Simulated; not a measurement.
# Layer-resolved density of states of S/Au(110)

The density of states of S/Au(110), projected onto the atoms of each layer (PBE-D3(BJ), 4 × 5 k-points in the plane). Symbols along the top name the layers, the dashed line is the Fermi level. The brightest or darkest 1 % of values share one colour.

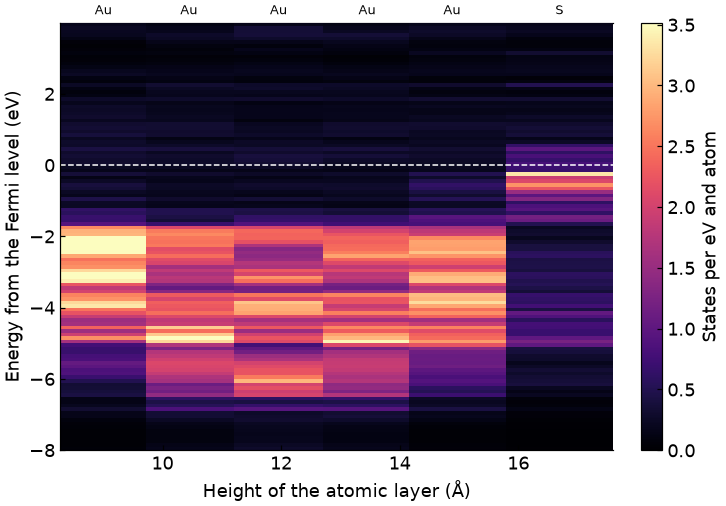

Within 1 eV of the Fermi level the S layer at 16.7 Å (one atom a cell, where full layers have four) has the most states, 1.15 per eV and atom, and the Au layers at 10.4 and 13.4 Å the fewest, 0.24. There is one S atom to 47.1 Å² of surface. S sits on the upper face alone. The lower face is bare. Spin–orbit coupling is left out.

Unless a measurement is named, the values are calculated.

Measured cost: 7.8 min on 4 threads of Arm Neoverse V2, shared host (relaxation of atoms and DOS, PBE-D3(BJ), Au20S, 21 atoms, k-mesh 4×5×1, cutoff 420 eV).
